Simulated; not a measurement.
# NiGe2: band-structure calculation

NiGe2 (Fd-3m, 6 atoms in the cell), computed with DFT PBE, scalar-relativistic, plane waves, PAW, no spin polarisation.

The structure was made by a generator, so it may or may not be a known phase. Figures and captions count atoms from 1; the log counts them from 0 in places.

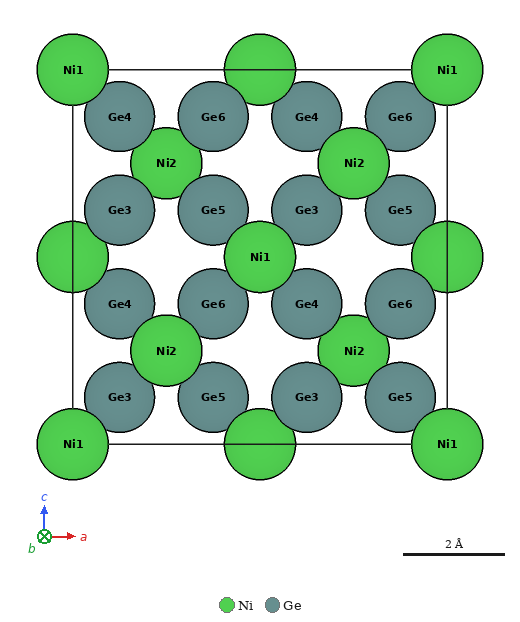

Figure 1. The structure (spheres-only view of the cell 4 times as large as that of the calculation, set on its symmetry axes, along the b axis; atoms are numbered from 1 in the order of the input). An atom can appear more than once, as a periodic image.

**Input file**
```yaml
crystal:
  lattice:
    - [0.0, 3.7206273925, 3.7206273925]
    - [3.7206273925, 0.0, 3.7206273925]
    - [3.7206273925, 3.7206273925, 0.0]
  atoms:
    - { symbol: Ni, position: [0.0, 0.0, 0.0] }
    - { symbol: Ni, position: [0.25, 0.25, 0.25] }
    - { symbol: Ge, position: [0.625, 0.625, 0.625] }
    - { symbol: Ge, position: [0.125, 0.625, 0.625] }
    - { symbol: Ge, position: [0.625, 0.625, 0.125] }
    - { symbol: Ge, position: [0.625, 0.125, 0.625] }
basis:
  ecutwfc: 420
kpoints:
  mp_grid: { grid: [10, 10, 10] }
  band_path:
    path:
      - [[0.0, 0.0, 0.0], [0.5, 0.0, 0.5], [0.625, 0.25, 0.625]]
      - [[0.375, 0.375, 0.75], [0.0, 0.0, 0.0], [0.5, 0.5, 0.5], [0.5, 0.25, 0.75], [0.5, 0.0, 0.5]]
    npoints: 14
hamiltonian:
  xc: pbe
scf:
  occupations: { method: gaussian, width: 0.1 }
  n_extra_bands: 15
output:
  forces: true
  stress: true
  eigenvalues: true
  populations: true
  dos: { projected: true, de: 0.02, nscf_kmesh: { grid: [12, 12, 12] } }
  bader: true
  write_density: true
  write_potential: true
  elf: true
  volumetric_format: npy
```

Hardware: 1 thread of AMD EPYC (Zen 3), 189 GiB of memory available, shared host.

Launch command:
```bash
dft run input.yaml --threads 1 --pin off --max-ram 2560MiB --backend cpu --events-out ev --progress --plain --runs-dir out
```

**Output**
```
scf.n_extra_bands = 15 over 46 filled bands (N_el = 92.0): the run solves 61 bands
Engine: dft, x86_64-unknown-linux-gnu
Pseudopotentials: kind: paw
Pseudopotential: Ni, paw, valence charge 18, recommended cutoff 420 eV (normal), Ni.paw
Pseudopotential: Ge, paw, valence charge 14, recommended cutoff 420 eV (normal), Ge.paw
Functional definition: PBE
  parameter kappa = 0.804
  parameter beta = 0.06672455060314922
  exchange = pbe_x(kappa = kappa, mu = beta*pi^2/3)
  correlation = pbe_c(beta = beta)
Crystal: 6 atoms, lattice volume = 103.010 Å³
Basis set: ecut = 420 eV, 1989 PW (Γ), exchange–correlation on 72×72×72 points (8 copies of the dense FFT grid, shifted against one another)
Bands: 61, of which v1, the nominal top of the filled ones, is band 46 counted from 1 (45 counted from 0)
Symmetry: 48 space group operations
Space group: Fd-3m (ITA 227), of the structure as read, at distance tolerance 4.7e-5 Å
k-points: 47 of 1000
Non-local potential: Ni, projectors of the file, l = 0: 3, l = 1: 2, l = 2: 3, l = 3: 1
Non-local potential: Ge, projectors of the file, l = 0: 2, l = 1: 2, l = 2: 3, l = 3: 1
PAW form: soft (Blöchl's): semilocal exchange-correlation on the pseudo side does not see the compensation charge
PAW one-centre angular grid: Ni, 590 points (default); XC on 64 Gauss nodes
PAW one-centre angular grid: Ge, 590 points (default); XC on 64 Gauss nodes
Initial density: superposition of atomic densities (neutral atoms: chi_scale 0, normalization atom), corrected by the library's trained network
Initial wavefunctions: pseudopotential atomic-orbital guess
Functional: x = pbe(κ = 0.804, μ = 0.2195149727645171), c = pbe(β = 0.06672455060314922)
SCF iter   1: F=—  HF=-28855.386323 eV  |F-HF|=—  |Δ(HF+E_count)|=         —  Δρ=4.75e-3  dr2=2.20e-2  ethr=1.77e-3  ⟨swp⟩=5.0  Hψ=10113  notcnv=0  defer=56
preconditioner: auto → Kerker (q_TF=auto, 2.677 Å⁻¹)  [metal: Δε(μ)=0.016 eV  Ē_g=19.811 eV  σ=0.100 eV  W_gap=0.09  n_scr=26 (ndim 8)  ℏωp=31.9 eV  f_vac=0.000  D(μ)=4.33/eV (n_scr^D=26)]
SCF iter   2: F=—  HF=-28855.385323 eV  |F-HF|=—  |Δ(HF+E_count)|=   1.00e-3  Δρ=2.42e-3  dr2=6.80e-3  ethr=2.39e-5  ⟨swp⟩=1.9  Hψ=3928  notcnv=0  defer=71
SCF iter   3: F=—  HF=-28855.384774 eV  |F-HF|=—  |Δ(HF+E_count)|=   5.49e-4  Δρ=2.11e-4  dr2=5.93e-5  ethr=7.39e-6  ⟨swp⟩=1.0  Hψ=2502  notcnv=0  defer=71
SCF iter   4: F=—  HF=-28855.384768 eV  |F-HF|=—  |Δ(HF+E_count)|=   6.54e-6  Δρ=1.01e-4  dr2=8.18e-6  ethr=6.45e-8  ⟨swp⟩=2.0  Hψ=4545  notcnv=0  defer=71
SCF iter   5: F=—  HF=-28855.384767 eV  |F-HF|=—  |Δ(HF+E_count)|=   2.85e-7  Δρ=4.52e-5  dr2=1.40e-6  ethr=8.89e-9  ⟨swp⟩=2.0  Hψ=4180  notcnv=0  defer=71
SCF iter   6: F=—  HF=-28855.384765 eV  |F-HF|=—  |Δ(HF+E_count)|=   2.09e-6  Δρ=1.77e-5  dr2=2.78e-7  ethr=1.52e-9  ⟨swp⟩=2.0  Hψ=4200  notcnv=0  defer=71
SCF iter   7: F=-28855.384765 eV  HF=-28855.384765 eV  |F-HF|=1.06e-9  |Δ(HF+E_count)|=   7.40e-8  Δρ=2.81e-6  dr2=6.12e-9  ethr=1.09e-10  ⟨swp⟩=12.1  Hψ=19174  notcnv=0
SCF 1 converged in 7 iterations: F = -28855.384765 eV  dr2 = 6.12e-9
  greatest PAW one-centre occupation: 1.001 electrons in one spin orbital (limit 2), on the Ni atom at site 1 (counted from 0), in its partial waves of l = 1
```

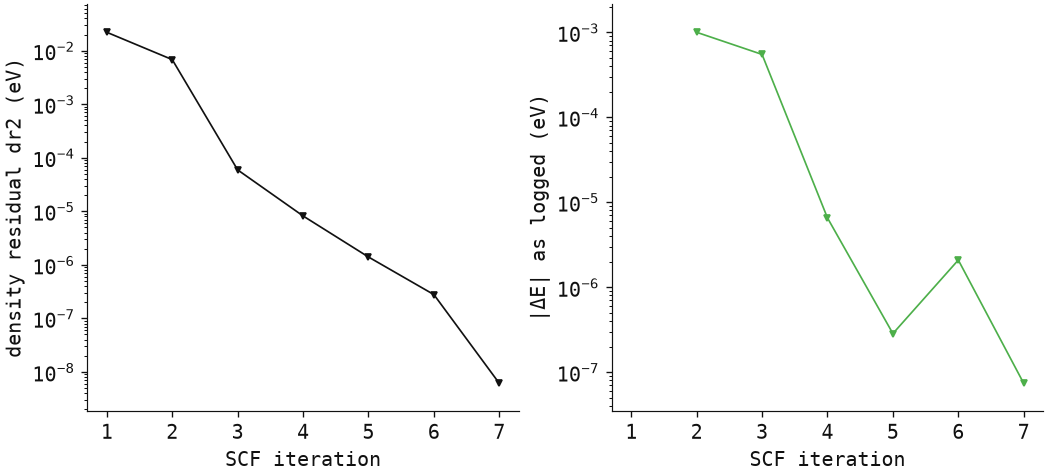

Figure 2. Convergence of the self-consistent field: density residual dr2 and size of the energy change against the SCF iteration. The residual falls at every step.

```
NSCF: frozen V_eff on 86 k-points
NSCF: frozen V_eff on 72 k-points
SCF converged after 7 iterations
Free energy (F): -28855.384765 eV
Harris-Foulkes:  -28855.384765 eV  (|F-HF|=1.06e-9)
Internal energy: -28855.362960 eV  (E = F + TS)
E sigma→0 (E₀):  -28855.373863 eV
Entropy (-TS):   -0.021806 eV (-3.634 meV/atom)
Fermi energy:    11.742244 eV
--- Per-component energies (eV) ---
  E_band       = -1191.327901
  E_kinetic    = 1009.416522
  E_local      = -16780.882194  (includes V_loc(G=0)·N_el)
  E_nonlocal   = 2962.049640
  E_hartree    = 7205.723648
  E_xc         = -467.570154
  E_vxc        = -470.769860  (∫ρ·V_xc dr)
  E_paw        = -11350.075837  (= ΣΔE_a)
  E_vpaw       = -2322.588870  (= ΣTr[D̂ρ^β])
  E_aug_tail   = 0.002527  (compensation charges beyond the density's cutoff)
  E_ewald      = -11434.027112
  E_smearing   = -0.021806  (= −TS)
  E_closure    = -0.000000  (closes the sum)
  Σ components = -28855.384765   (vs F -28855.384765, Δ=0.00e0)
--- Forces (eV/Å), atoms counted from 1 ---
  atom   1  Ni    -0.00000000     0.00000000     0.00000000
  atom   2  Ni    -0.00000000     0.00000000     0.00000000
  atom   3  Ge     0.00000000    -0.00000000     0.00000000
  atom   4  Ge     0.00000000    -0.00000000     0.00000000
  atom   5  Ge     0.00000000    -0.00000000    -0.00000000
  atom   6  Ge     0.00000000    -0.00000000     0.00000000
  max |Σ_I F_I| component: 1.39e-17 eV/Å
--- Stress (GPa, compression-positive) ---
       -0.001295       0.000000       0.000000
        0.000000      -0.001295       0.000000
        0.000000       0.000000      -0.001295
  P = ⅓ Tr σ = -0.0013 GPa (-0.013 kbar)
--- Band table (eV; the first three rows and the last of 47) ---
  k-point 0: bands = ["-90.5644", "-90.5640", "-50.9971", "-50.9971", "-50.9971", "-50.9944", "-50.9944", "-50.9944", "-13.2936", "-13.1929", "-13.1929", "-13.1929", "-13.1812", "-13.1812", "-13.0437", "-13.0437", "-13.0437", "-12.9668", "-12.9668", "-12.9668", "-12.9583", "-12.9583", "-12.9517", "-12.9517", "-12.9517", "-12.8663", "-12.8663", "-12.8663", "-1.5649", "4.9858", "5.7850", "5.7850", "5.7850", "7.6301", "7.6301", "7.6301", "9.0000", "9.0000", "10.3890", "10.8428", "10.8428", "10.8428", "11.0412", "11.0412", "11.5513", "11.5513", "11.5513", "12.6545", "12.6545", "14.1558", "14.1558", "14.1558", "15.3415", "19.4907", "19.4907", "19.4907", "20.1030", "20.1030", "20.1030", "23.3584", "23.3584"]
  k-point 1: bands = ["-90.5644", "-90.5640", "-50.9971", "-50.9971", "-50.9971", "-50.9944", "-50.9944", "-50.9944", "-13.2881", "-13.1913", "-13.1894", "-13.1894", "-13.1771", "-13.1771", "-13.0436", "-13.0420", "-13.0420", "-12.9683", "-12.9683", "-12.9668", "-12.9593", "-12.9593", "-12.9586", "-12.9522", "-12.9522", "-12.8731", "-12.8731", "-12.8663", "-1.5005", "4.3009", "5.6776", "5.6776", "6.1695", "7.7746", "7.7746", "7.8456", "9.0604", "9.0604", "10.6491", "10.8403", "10.8403", "10.8945", "11.0368", "11.0368", "11.4810", "11.5289", "11.5289", "12.4159", "12.4159", "13.8045", "14.6128", "14.6128", "16.0361", "18.8476", "18.8476", "19.2179", "19.5214", "20.0542", "20.0542", "23.7456", "23.7456"]
  k-point 2: bands = ["-90.5644", "-90.5640", "-50.9972", "-50.9972", "-50.9970", "-50.9945", "-50.9943", "-50.9943", "-13.2733", "-13.1856", "-13.1850", "-13.1850", "-13.1593", "-13.1593", "-13.0434", "-13.0370", "-13.0370", "-12.9783", "-12.9743", "-12.9743", "-12.9669", "-12.9609", "-12.9609", "-12.9541", "-12.9541", "-12.8917", "-12.8917", "-12.8663", "-1.3118", "3.3206", "5.4553", "5.4553", "6.2499", "8.0448", "8.0448", "8.6255", "9.2856", "9.2856", "10.7364", "10.8374", "10.8374", "11.0228", "11.0228", "11.1537", "11.4290", "11.4290", "11.6727", "12.1486", "12.1486", "13.5799", "15.5734", "15.5734", "17.2951", "17.4409", "17.4409", "17.6315", "19.6045", "20.2190", "20.2190", "23.9994", "24.0631"]
  k-point 46: bands = ["-90.5642", "-90.5642", "-50.9975", "-50.9975", "-50.9957", "-50.9957", "-50.9940", "-50.9940", "-13.1702", "-13.1702", "-13.1479", "-13.1479", "-13.0758", "-13.0758", "-13.0543", "-13.0543", "-13.0161", "-13.0161", "-13.0137", "-13.0137", "-12.9858", "-12.9858", "-12.9648", "-12.9648", "-12.9612", "-12.9612", "-12.9319", "-12.9319", "0.4907", "0.4907", "3.9881", "3.9881", "8.0454", "8.0454", "9.1881", "9.1881", "10.4305", "10.4305", "10.6487", "10.6487", "10.8674", "10.8674", "11.1862", "11.1862", "11.2882", "11.2882", "13.1619", "13.1619", "13.6356", "13.6356", "16.1585", "16.1585", "16.8494", "16.8494", "17.4973", "17.4973", "18.6498", "18.6498", "19.8850", "19.8850", "21.0479"]
--- Löwdin populations: 6 sites ---
  site symbol       q [e]
     0     Ni     17.5274
     1     Ni     17.5274
     2     Ge     14.1138
     3     Ge     14.1138
     4     Ge     14.1138
     5     Ge     14.1138
  spilling = 0.005325 (of n_electrons = 92.000000)
--- Bader charges: 6 sites ---
  site symbol  charge [e]  shift [e]
     0     Ni      0.0579     0.0000
     1     Ni      0.0579     0.0000
     2     Ge     -0.0290     0.0000
     3     Ge     -0.0290     0.0000
     4     Ge     -0.0290     0.0000
     5     Ge     -0.0290     0.0000
  estimated error of the sums over rays = 2.1e-4 e
```

**File populations.tsv**
```
# site	symbol	l	j	q
# orbitals = lowdin
# n_electrons = 92.000000
# spilling = 0.005325
0	Ni	0_3S	-	1.997300
0	Ni	0_4S	-	0.557743
0	Ni	1_3P	-	5.998232
0	Ni	2_3D	-	8.974094
1	Ni	0_3S	-	1.997300
1	Ni	0_4S	-	0.557743
1	Ni	1_3P	-	5.998232
1	Ni	2_3D	-	8.974094
2	Ge	0_4S	-	1.567401
2	Ge	1_4P	-	2.549175
2	Ge	2_3D	-	9.997274
3	Ge	0_4S	-	1.567401
3	Ge	1_4P	-	2.549175
3	Ge	2_3D	-	9.997274
4	Ge	0_4S	-	1.567401
4	Ge	1_4P	-	2.549175
4	Ge	2_3D	-	9.997274
5	Ge	0_4S	-	1.567401
5	Ge	1_4P	-	2.549175
5	Ge	2_3D	-	9.997274
```

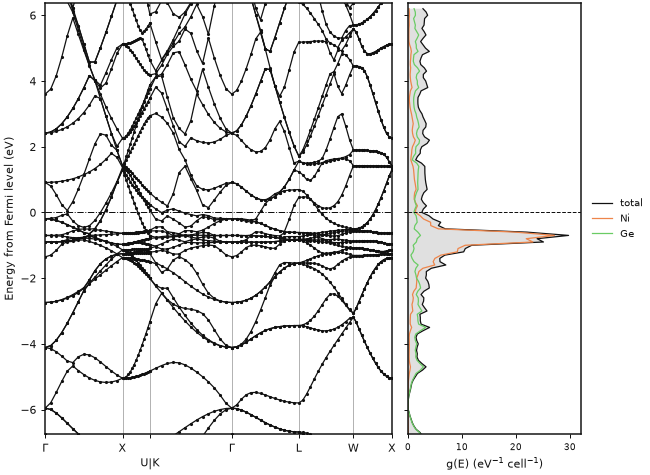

Figure 3. Band structure along Γ–X–U|K–Γ–L–W–X and density of states (projected on Löwdin-orthogonalised atomic shells), with energies from the Fermi level. Bands cross the Fermi level: a metal at this level of theory.

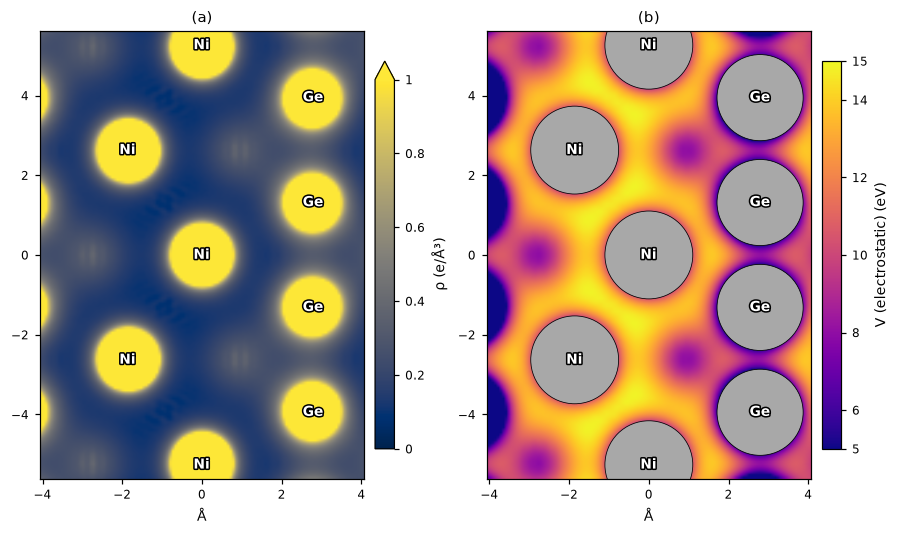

Figure 4. (a) valence pseudo-density; (b) electrostatic potential energy of an electron on the (101) plane of the conventional cell. Grey discs, where drawn, cover atomic cores. The section cuts through Ni and Ge sites. Ge–Ge (2.63 Å): ρ at the midpoint is about 0.33 e/Å³. Ni–Ge (3.08 Å): ρ at the midpoint is about 0.14 e/Å³. Away from the nuclei the density in this plane falls to 0.08 e/Å³ at its lowest. Outside the cores the potential energy rises away from the atoms and is highest about 1.7 Å from the nearest atoms; outside the discs it spans about 10 eV, and its zero is arbitrary. The fields are those of the smooth PAW valence density.

**Results in brief**

| quantity | value |
| --- | --- |
| outcome | converged |
| space group (tolerance 0.01 Å) | Fd-3m (227) |
| electrons treated | 92 |
| free energy | −28855.3848 eV |
| Fermi energy | 11.742 eV |
| gap on the k-point mesh | none (metallic) |
| pressure | 0.00 GPa |
| largest force (length of the vector) | under 0.001 eV/Å |
| wall time | 2 min |
| peak memory | 0.63 GiB |

**Remarks**

The run has no spin polarisation, so a magnetic state may lie lower.
